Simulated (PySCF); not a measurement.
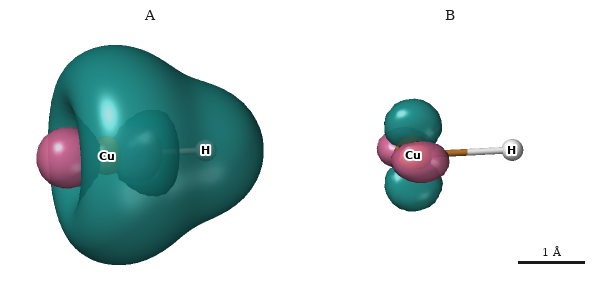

*CuH (charge −1, doublet). Two frontier β-spin orbitals, each drawn at the value that holds 80 % of its norm (teal and pink are the two phases), in no order; of a degenerate pair one member is drawn.*

The calculation used PBE0/def2-TZVPPD, non-relativistic Hamiltonian with scalar-relativistic core potentials where named, at a bond length of 1.567 Å in PySCF.

### Label each orbital by symmetry, say whether it is occupied, and order them by energy.

Orbital B: δ, occupied in this spin, −1.73 eV; almost wholly on Cu.
Orbital A: σ, occupied in this spin, −0.80 eV; mainly on Cu (100 %).
